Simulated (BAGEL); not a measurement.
**HF/3-21G (density fitting with qzvpp-jkfit) run of GeHBrO (SMILES [OH][Ge][Br])**

What is the energy change on altering one bond length of GeHBrO at HF/3-21G (density fitting with qzvpp-jkfit)? 

Program for the calculation: BAGEL 1.2.2.

5 further runs of the same task are left out: 2 that didn't finish, 3 set aside as unsound or not needed.

## Step 1: Starting point

GeHBrO: 4 atoms, total charge 0, spin state singlet. As SMILES, `[OH][Ge][Br]`. Geometry: relaxed at PBE0-D4/def2-TZVP.

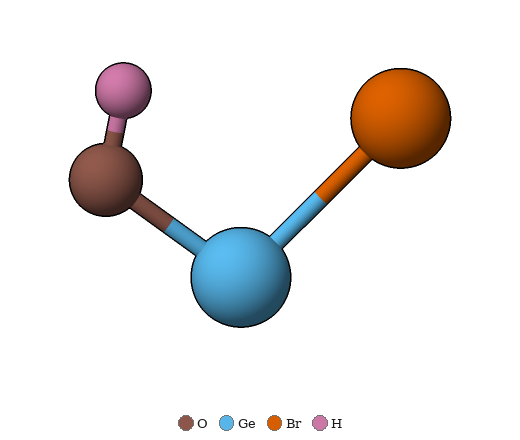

The structure, seen from a chosen angle (oxygen brown, germanium blue, bromine orange, hydrogen pink).

## Step 2: The energy at HF/3-21G (density fitting with qzvpp-jkfit)

Input file input.json:

```json
{ "bagel" : [

{
  "title" : "molecule",
  "basis" : "3-21g",
  "df_basis" : "qzvpp-jkfit",
  "angstrom" : true,
  "geometry" : [
    { "atom" : "O", "xyz" : [      -0.884800,       0.569300,      -0.516300 ] },
    { "atom" : "Ge", "xyz" : [      -0.674200,      -0.628600,       0.771400 ] },
    { "atom" : "Br", "xyz" : [       1.688500,      -0.856600,       0.675300 ] },
    { "atom" : "H", "xyz" : [      -0.074000,       0.855700,      -0.950600 ] }
  ]
},

{ "title" : "hf", "charge" : 0 },

{ "title" : "print", "file" : "orbitals.molden", "orbitals" : true }

]}
```

Command:

```console
BAGEL_NUM_THREADS=1 BAGEL input.json > input.out
```

The program printed:

```text
* using 1 threads per process

  ===============================================================
  ===============================================================

  *** Geometry ***

  { "atom" : "O", "xyz" : [     -1.672030,      1.075821,     -0.975666 ] },
  { "atom" : "Ge", "xyz" : [     -1.274053,     -1.187882,      1.457735 ] },
  { "atom" : "Br", "xyz" : [      3.190803,     -1.618739,      1.276132 ] },
  { "atom" : "H", "xyz" : [     -0.139840,      1.617039,     -1.796374 ] },

  Number of auxiliary basis functions:      627

  Since a DF basis is specified, we compute 2- and 3-index integrals:
    o Being stored without compression. Storage requirement is 0.015 GB

  Number of basis functions:       55
  Number of electrons      :       76

    * METHOD: MOLECULE                             0.23

  *** RHF ***

  === Nuclear Repulsion ===
   390.5268563829

      * DIIS with orbital gradients will be used.

  === RHF iteration (3-21g) ===
      0      -4700.34985008          0.02262875           0.08
      1      -4700.42748019          0.01706357           0.07
      2      -4700.48542134          0.00097594           0.07
      3      -4700.48614087          0.00032938           0.07
      4      -4700.48625159          0.00011668           0.07
      5      -4700.48626905          0.00002940           0.07
      6      -4700.48626988          0.00000646           0.07
      7      -4700.48626992          0.00000236           0.07
      8      -4700.48626993          0.00000105           0.07
      9      -4700.48626993          0.00000024           0.07
     10      -4700.48626993          0.00000005           0.07
     11      -4700.48626993          0.00000002           0.07
     12      -4700.48626993          0.00000000           0.07
    * SCF iteration converged.

    * Permanent dipole moment:
           (    0.538047,    -0.094529,     0.024951) a.u.

    * METHOD: HF                                   1.09

    * METHOD: PRINT                                0.00

  ===============================================================
```

Wall time 1.5 s (1 thread of Intel Xeon 6975P-C (Granite Rapids), shared host); peak memory 0.12 GiB.

## Step 3: The distorted shape at the same level

Input file input.json:

```json
{ "bagel" : [

{
  "title" : "molecule",
  "basis" : "3-21g",
  "df_basis" : "qzvpp-jkfit",
  "angstrom" : "true",
  "geometry" : [
    { "atom" : "O", "xyz" : [   -2.774944,    0.751698,   -0.439421 ] },
    { "atom" : "Ge", "xyz" : [   -2.564344,   -0.446202,    0.848279 ] },
    { "atom" : "Br", "xyz" : [    1.688500,   -0.856600,    0.675300 ] },
    { "atom" : "H", "xyz" : [   -1.964144,    1.038098,   -0.873721 ] }
  ]
},
{ "title" : "hf" },
{ "title" : "print", "file" : "orbitals.molden", "orbitals" : "true" }

]}
```

Command:

```console
BAGEL_NUM_THREADS=1 BAGEL input.json > input.out
```

The program printed:

```text
* using 1 threads per process

  ===============================================================
  ===============================================================

  *** Geometry ***

  { "atom" : "O", "xyz" : [     -5.243884,      1.420503,     -0.830385 ] },
  { "atom" : "Ge", "xyz" : [     -4.845908,     -0.843200,      1.603015 ] },
  { "atom" : "Br", "xyz" : [      3.190803,     -1.618739,      1.276132 ] },
  { "atom" : "H", "xyz" : [     -3.711694,      1.961721,     -1.651093 ] },

  Number of auxiliary basis functions:      627

  Since a DF basis is specified, we compute 2- and 3-index integrals:
    o Being stored without compression. Storage requirement is 0.015 GB

  Number of basis functions:       55
  Number of electrons      :       76

    * METHOD: MOLECULE                             0.21

  *** RHF ***

  === Nuclear Repulsion ===
   261.2945162060

      * DIIS with orbital gradients will be used.

  === RHF iteration (3-21g) ===
      0      -4700.19936696          0.02286316           0.08
      1      -4700.29120236          0.02042173           0.07
      2      -4700.37331147          0.00104024           0.07
      3      -4700.37455921          0.00038606           0.07
      4      -4700.37478778          0.00016060           0.07
      5      -4700.37483215          0.00005077           0.07
      6      -4700.37483745          0.00001308           0.07
      7      -4700.37483778          0.00000491           0.07
      8      -4700.37483780          0.00000215           0.07
      9      -4700.37483780          0.00000048           0.07
     10      -4700.37483781          0.00000021           0.07
     11      -4700.37483781          0.00000012           0.07
     12      -4700.37483781          0.00000005           0.07
     13      -4700.37483781          0.00000002           0.07
     14      -4700.37483781          0.00000001           0.07
    * SCF iteration converged.

    * Permanent dipole moment:
           (    4.747188,    -0.570822,    -0.069071) a.u.

    * METHOD: HF                                   1.23

    * METHOD: PRINT                                0.00

  ===============================================================
```

Wall time 1.6 s (1 thread of Intel Xeon 6975P-C (Granite Rapids), shared host); peak memory 0.12 GiB.

## Step 4: What came out

At HF/3-21G (density fitting with qzvpp-jkfit):

```
                                                           quantity           value
                                          first shape: total energy  -4700.48627 Eh
                                         first shape: dipole moment          1.39 D
                                           first shape: HOMO energy        -9.96 eV
                                           first shape: LUMO energy         0.55 eV
                                         first shape: HOMO–LUMO gap        10.51 eV
                                      distorted shape: total energy  -4700.37484 Eh
                                     distorted shape: dipole moment         12.15 D
                                       distorted shape: HOMO energy        -7.20 eV
                                       distorted shape: LUMO energy        -1.76 eV
                                     distorted shape: HOMO–LUMO gap         5.44 eV
energy change with the Ge2–Br3 bond stretched from 2.376 to 4.276 Å        3.032 eV
```

One bond (distorted shape) is far stretched, which a spin-restricted single reference describes badly; a broken-symmetry solution may lie lower. With the Ge2–Br3 bond stretched from 2.376 to 4.276 Å the energy rises by 3.03 eV (70 kcal/mol). The first shape isn't relaxed at this level, so the change isn't measured from a minimum. A restricted reference can't describe the breaking bond well at this length.
